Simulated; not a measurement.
# CdH6: further runs on a relaxed guess, part 2 of 2

Aim: for this structure of CdH6, see how the gap depends on the level of theory and compute the optical spectrum.

DFT PBE, scalar-relativistic, plane waves, PAW. The steps go on from the part before.

**6. Levels beside the edges (r2SCAN)**

File input.yaml:

```yaml
crystal:
  lattice:
    - [5.9663094078, 0.0, 0.0]
    - [0.0, 5.9663094078, 0.0]
    - [0.0, 0.0, 5.9663094078]
  atoms:
    - { symbol: Cd, position: [0.0, 0.0, 0.0] }
    - { symbol: H, position: [0.0628808557, 0.5, 0.5] }
    - { symbol: H, position: [0.5, 0.0628808557, 0.5] }
    - { symbol: H, position: [0.9371191443, 0.5, 0.5] }
    - { symbol: H, position: [0.5, 0.9371191443, 0.5] }
    - { symbol: H, position: [0.5, 0.5, 0.0628808557] }
    - { symbol: H, position: [0.5, 0.5, 0.9371191443] }
basis:
  ecutwfc: 500
kpoints:
  mp_grid: { grid: [4, 4, 4] }
hamiltonian:
  xc: r2scan
scf:
  occupations: { method: gaussian, width: 0.02 }
output:
  forces: false
  stress: false
  eigenvalues: true
  eigenstates:
    kpoints:
      - [0.5, 0.5, 0.5]
      - [0.518991353, 0.5, 0.5]
      - [0.481008647, 0.5, 0.5]
      - [0.5, 0.518991353, 0.5]
      - [0.5, 0.481008647, 0.5]
      - [0.5, 0.5, 0.518991353]
      - [0.5, 0.5, 0.481008647]
      - [0.513428914, 0.513428914, 0.5]
      - [0.486571086, 0.486571086, 0.5]
      - [0.513428914, 0.5, 0.513428914]
      - [0.486571086, 0.5, 0.486571086]
      - [0.5, 0.513428914, 0.513428914]
      - [0.5, 0.486571086, 0.486571086]
      - [0.510964663, 0.510964663, 0.510964663]
      - [0.489035337, 0.489035337, 0.489035337]
      - [0.5, 0.5, 0.5]
      - [0.518991353, 0.5, 0.5]
      - [0.481008647, 0.5, 0.5]
      - [0.5, 0.518991353, 0.5]
      - [0.5, 0.481008647, 0.5]
      - [0.5, 0.5, 0.518991353]
      - [0.5, 0.5, 0.481008647]
      - [0.513428914, 0.513428914, 0.5]
      - [0.486571086, 0.486571086, 0.5]
      - [0.513428914, 0.5, 0.513428914]
      - [0.486571086, 0.5, 0.486571086]
      - [0.5, 0.513428914, 0.513428914]
      - [0.5, 0.486571086, 0.486571086]
      - [0.510964663, 0.510964663, 0.510964663]
      - [0.489035337, 0.489035337, 0.489035337]
    e_range: [-5.597909, 5.597909]
checkpoint:
  read: start.run
  write: ck
  compress: false
  write_wavefunctions: false
  write_every: 100000
```

On the command line:

```console
$ dft run input.yaml --threads 1 --pin off --max-ram 2560MiB --backend cpu --events-out ev --progress --plain --runs-dir out
```

The log of the run, shortened:

```text
[...]
NSCF: frozen V_eff on 30 k-points
SCF converged after 2 iterations
Free energy (F): -8362.765221 eV
[...]
E sigma→0 (E₀):  -8362.765221 eV
Fermi energy:    -1.083522 eV
[...]
--- Band table (eV; the first three rows and the last of 10) ---
  k-point 0: bands = ["-106.3453", "-66.4867", "-66.4867", "-66.4867", "-9.6886", "-9.6886", "-9.6839", "-9.6839", "-9.6839", "-8.7095", "-8.3735", "-8.3735", "-3.3387", "1.7024", "1.7024", "1.7024", "4.3872", "4.3872", "4.3872", "4.5018"]
[...]
```

Wall time 22 s (1 thread of Intel Xeon at 2.50GHz (Skylake/Cascade Lake), shared host); peak memory 0.66 GiB.

The search puts the valence top at k = (0.500, 0.500, 0.500) and the conduction bottom at (0.500, 0.500, 0.500), 4.10 eV apart.

Effective masses from the curvature, by central differences over 0.02 1/Å, in electron masses along Cartesian directions (n/a: flat, of the wrong sign, or not an extremum):

```
 carrier  band     x     y     z  [110]  [101]  [011]  [111]
    hole    13  2.49  2.49  2.49   2.49   2.49   2.49   2.49
electron    14  2.16  2.16  2.16   2.16   2.16   2.16   1.31
electron    15  2.16  2.16  2.16   1.10   1.10   1.10   1.31
electron    16  0.44  0.44  0.44   0.55   0.55   0.55   0.60
```

**7. Comparison of the levels of theory**

```
 level  gap (eV)  pressure (GPa)  CPU time  against the first
   PBE      3.77             0.0     3 min                × 1
r2SCAN      4.10            -0.2   3.6 min              × 1.2
```

All at the geometry relaxed with the first.

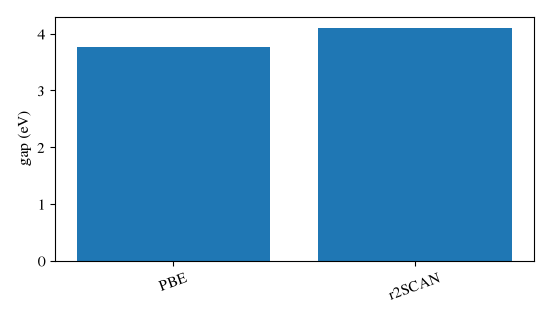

The gap at each level.

**8. Dielectric function, independent particles**

File input.yaml:

```yaml
crystal:
  lattice:
    - [5.9663094078, 0.0, 0.0]
    - [0.0, 5.9663094078, 0.0]
    - [0.0, 0.0, 5.9663094078]
  atoms:
    - { symbol: Cd, position: [0.0, 0.0, 0.0] }
    - { symbol: H, position: [0.0628808557, 0.5, 0.5] }
    - { symbol: H, position: [0.5, 0.0628808557, 0.5] }
    - { symbol: H, position: [0.9371191443, 0.5, 0.5] }
    - { symbol: H, position: [0.5, 0.9371191443, 0.5] }
    - { symbol: H, position: [0.5, 0.5, 0.0628808557] }
    - { symbol: H, position: [0.5, 0.5, 0.9371191443] }
basis:
  ecutwfc: 420
kpoints:
  mp_grid: { grid: [4, 4, 4] }
hamiltonian:
  xc: pbe
scf:
  occupations: { method: gaussian, width: 0.02 }
  n_extra_bands: 28
output:
  forces: false
  stress: false
  eigenvalues: true
  optics: { e_range: [0, 14], sigma: 0.1, nscf_kmesh: { grid: [6, 6, 6] } }
checkpoint:
  read: start.run
  write: ck
  compress: false
  write_wavefunctions: false
  write_every: 100000
```

On the command line:

```console
$ dft run input.yaml --threads 1 --pin off --max-ram 2560MiB --backend cpu --events-out ev --progress --plain --runs-dir out
```

The log of the run:

```text
Warning: checkpoint.read: basis.xc_grid differs: saved 2, current 1 (points along each axis for each point of the dense box; where the key is left out runs that use forces, runs that use the stress, dielectric runs by a finite field, finite-displacement phonons, runs of phonons.displacement_patterns under a GGA or a meta-GGA, phonons by method: dfpt, dielectric runs by the response, runs on support functions, runs on PAW files under a meta-GGA or a hybrid on one, runs at kind: all_electron or under a hybrid on a GGA, runs under a text's formulas of a gradient, and runs on PAW files that evaluate rPW86 or Becke's exchange or LYP's correlation can take a finer level, which can go by the root key accuracy; a number is taken as typed: the saved number, typed, holds this deck to the state's level, where the deck is accepted there); the SCF iterates at this deck's level from the saved density; a trajectory continued from that state goes on on another energy surface; basis.xc_grid: 2, typed and accepted, keeps it on the saved one
Warning: RAYON_NUM_THREADS=1 ignored (pool sized by the plan → 1); use --threads N
scf.n_extra_bands = 28 over 13 filled bands (N_el = 26.0): the run solves 41 bands
[... 2 set-up lines as earlier in the session ...]
Pseudopotential: Cd, paw, valence charge 20, recommended cutoff 420 eV (normal), Cd.paw
Pseudopotential: H, paw, valence charge 1, recommended cutoff 420 eV (normal), H.paw
Functional definition: PBE
  parameter kappa = 0.804
  parameter beta = 0.06672455060314922
  exchange = pbe_x(kappa = kappa, mu = beta*pi^2/3)
  correlation = pbe_c(beta = beta)
Crystal: 7 atoms, lattice volume = 212.382 Å³
Basis set: ecut = 420 eV, 4139 PW (Γ)
Bands: 41, of which v1, the nominal top of the filled ones, is band 13 counted from 1 (12 counted from 0)
[... 2 set-up lines as earlier in the session ...]
k-points: 10 of 64
[... 3 set-up lines as earlier in the session ...]
PAW one-centre angular grid: Cd, 590 points (default); XC on 64 Gauss nodes
PAW one-centre angular grid: H, 110 points (default); XC on 64 Gauss nodes
Initial density: read from a saved state, or passed on in memory by an earlier SCF of this step, an earlier step, the calling program or the single point that the run made first
[... 1 set-up line as earlier in the session ...]
Functional: x = pbe(κ = 0.804, μ = 0.2195149727645171), c = pbe(β = 0.06672455060314922)
iter 1 solved again at ethr=3.49e-8 eV; its pass at ethr=3.10e-3 eV (dr2=9.09e-6 eV) is discarded
SCF iter   1: F=—  HF=-8348.989868 eV  |F-HF|=—  |Δ(HF+E_count)|=         —  Δρ=1.24e-6  dr2=3.38e-9  ethr=3.49e-8  ⟨swp⟩=5.3  Hψ=3009  notcnv=0
preconditioner: auto → Resta (q_TF=auto, 1.923 Å⁻¹)  ε∞=1.5  [insulator: Δε(μ)=3.769 eV  Ē_g=15.869 eV  σ=0.020 eV  W_gap=1.00  n_scr=26 (ndim 8)  ℏωp=10.8 eV  f_vac=0.425  D(μ)=0.00/eV (n_scr^D=0)  ε∞_Penn≈1.5]
SCF iter   2: F=—  HF=-8348.989872 eV  |F-HF|=—  |Δ(HF+E_count)|=   3.64e-6  Δρ=4.84e-7  dr2=4.81e-10  ethr=1.30e-11  ⟨swp⟩=2.9  Hψ=564  notcnv=0
SCF iter   3: F=—  HF=-8348.989872 eV  |F-HF|=—  |Δ(HF+E_count)|=   1.07e-9  Δρ=1.88e-7  dr2=1.23e-10  ethr=1.85e-12  ⟨swp⟩=3.0  Hψ=526  notcnv=0
SCF iter   4: F=-8348.989872 eV  HF=-8348.989872 eV  |F-HF|=3.64e-12  |Δ(HF+E_count)|=  3.75e-10  Δρ=2.57e-8  dr2=1.78e-12  ethr=1.00e-12  ⟨swp⟩=2.9  Hψ=1175  notcnv=0
SCF 1 converged in 4 iterations: F = -8348.989872 eV  dr2 = 1.78e-12
NSCF: frozen V_eff on 20 k-points
Optics k sum: 0 of 20 k-points
[...]
SCF converged after 4 iterations
Free energy (F): -8348.989872 eV
Harris-Foulkes:  -8348.989872 eV  (|F-HF|=3.64e-12)
Internal energy: -8348.989872 eV  (E = F + TS)
E sigma→0 (E₀):  -8348.989872 eV
Fermi energy:    -1.066116 eV
--- Per-component energies (eV) ---
  E_band       = -739.322815
  E_kinetic    = 585.766037
  E_local      = -5709.371977  (includes V_loc(G=0)·N_el)
  E_nonlocal   = 41.818692
  E_hartree    = 2587.317986
  E_xc         = -227.974626
  E_vxc        = -287.059038  (∫ρ·V_xc dr)
  E_paw        = -4086.606419  (= ΣΔE_a)
  E_vpaw       = -545.104846  (= ΣTr[D̂ρ^β])
  E_aug_tail   = -0.007684  (compensation charges beyond the density's cutoff)
  E_ewald      = -1539.931881
  E_smearing   = -0.000000  (= −TS)
  E_closure    = 0.000000  (closes the sum)
  Σ components = -8348.989872   (vs F -8348.989872, Δ=0.00e0)
--- Band table (eV; the first three rows and the last of 10) ---
  k-point 0: bands = ["-103.3310", "-64.3898", "-64.3898", "-64.3898", "-9.2047", "-9.2047", "-9.2003", "-9.2003", "-9.2003", "-8.2534", "-7.9019", "-7.9019", "-3.1522", "1.4884", "1.4884", "1.4884", "3.7370", "4.0057", "4.0057", "4.0057", "5.0378", "5.0378", "6.4269", "6.4269", "6.4269", "6.7322", "7.2798", "7.2798", "7.2798", "7.9964", "7.9964", "7.9964", "11.1791", "11.1791", "11.1791", "11.5219", "13.4018", "13.4018", "14.4462", "14.4462", "14.4462"]
  k-point 1: bands = ["-103.3310", "-64.3898", "-64.3898", "-64.3898", "-9.2039", "-9.2029", "-9.2008", "-9.2008", "-9.2003", "-8.2062", "-7.9451", "-7.9011", "-3.1600", "1.2534", "1.6917", "1.6917", "3.2776", "3.6004", "3.6004", "4.1222", "4.5136", "5.8873", "5.9496", "5.9496", "7.2950", "7.2950", "7.3491", "7.5099", "7.5228", "8.7248", "8.9557", "8.9557", "9.5841", "11.2680", "11.9904", "12.0836", "12.0836", "12.3106", "13.6227", "14.3873", "14.5271"]
  k-point 2: bands = ["-103.3310", "-64.3898", "-64.3898", "-64.3898", "-9.2031", "-9.2013", "-9.2013", "-9.2011", "-9.2002", "-8.1283", "-8.0189", "-7.9007", "-3.1678", "1.0714", "2.0226", "2.0226", "2.9621", "3.0434", "3.0434", "4.1302", "4.2084", "6.2576", "6.2576", "6.4564", "6.4564", "7.4562", "8.0252", "8.0833", "8.5201", "8.8400", "9.0061", "10.2088", "10.2705", "10.8128", "11.3750", "11.3750", "11.7574", "11.7574", "13.0145", "13.3086", "13.3086"]
  k-point 9: bands = ["-103.3310", "-64.3898", "-64.3898", "-64.3898", "-9.2054", "-9.2054", "-9.2054", "-9.1982", "-9.1982", "-7.9979", "-7.9979", "-7.9979", "-2.9506", "0.8185", "0.8185", "0.8185", "1.0553", "5.1567", "5.1567", "5.1567", "5.6495", "5.6495", "6.8653", "6.8653", "6.8653", "8.6042", "8.6042", "8.6042", "9.2363", "9.7619", "9.7619", "10.2173", "10.2173", "10.2173", "10.5518", "10.5518", "10.5518", "10.6891", "10.8284", "10.8284", "10.8284"]
```

It took 54 s on 1 thread of Intel Xeon at 2.50GHz (Skylake/Cascade Lake), shared host; peak memory 0.71 GiB.

The spectrum is a sum over interband transitions of independent particles, without local fields or excitons. The solved bands cover transitions up to 12.0 eV in what follows. Bands above them add 0.06 to ε₁ at zero energy, put in as a constant. From optics.tsv, light polarised along x (all directions alike):

```
E (eV)     ε₁    ε₂
   0.4   2.00  0.00
   0.8   2.02  0.00
   1.2   2.05  0.00
   1.6   2.10  0.00
   2.0   2.18  0.00
   2.4   2.30  0.00
   2.8   2.50  0.00
   3.2   2.85  0.00
   3.6   3.76  0.01
   4.0   5.77  3.02
   4.4  -0.05  3.93
   4.8  -0.39  2.53
   5.2  -0.79  1.34
   5.6  -0.01  0.14
   6.0   0.49  0.07
   6.4   0.77  0.06
   6.8   0.92  0.07
   7.2   1.02  0.09
   7.6   1.12  0.05
   8.0   1.25  0.04
   8.4   1.43  0.04
   8.8   1.85  0.12
   9.2   1.51  0.89
   9.6   1.10  0.87
  10.0   1.24  0.42
  10.4   0.88  0.72
  10.8   1.03  0.48
  11.2   1.18  0.66
  11.6   0.83  0.56
  12.0   0.96  0.56
```

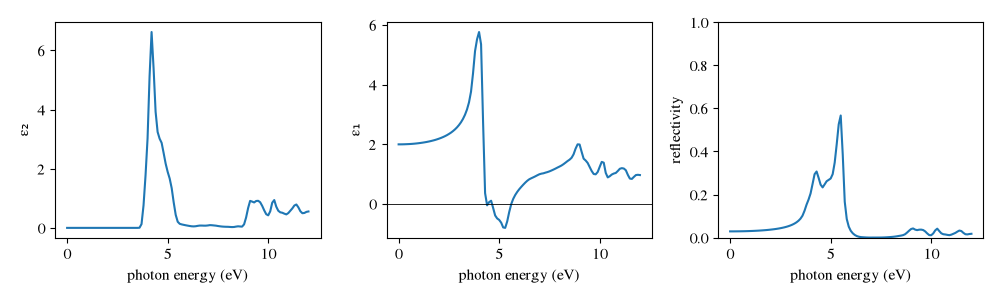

Imaginary and real parts of the dielectric function and the reflectivity at normal incidence.

**9. Results**

This closing draws on all 2 parts.

```
                                              quantity                                         value
                                          gap (r2SCAN)                   4.10 eV, direct on the path
                                Bader charges (r2SCAN)                           Cd +0.03, H -0.01 e
                            gap over the zone (r2SCAN)                               4.10 eV, direct
valence top, conduction bottom (fractional k) (r2SCAN)  (0.500, 0.500, 0.500), (0.500, 0.500, 0.500)
                                  hole masses (r2SCAN)  2.49 to 2.49 m0 along the directions sampled
                              electron masses (r2SCAN)  0.44 to 2.16 m0 along the directions sampled
                                highest peak of ε₂ (x)                                 6.6 at 4.2 eV
                            reflectivity at 2.2 eV (x)                                          0.04
                                 ε₁ at zero energy (x)                                          1.99
                                 α passes 10⁴ cm⁻¹ (x)                                     at 3.7 eV
```

**Reading.** The gap runs from 3.77 eV with PBE to 4.10 eV with r2SCAN. The absorption edge (3.7 eV along x) is to be set beside the least direct gap on the SCF mesh, 3.77 eV. The energies are Kohn-Sham differences, with no quasiparticle shift and no excitons. With a semilocal gap the spectrum usually lies too low in energy, while excitons would move weight downwards.
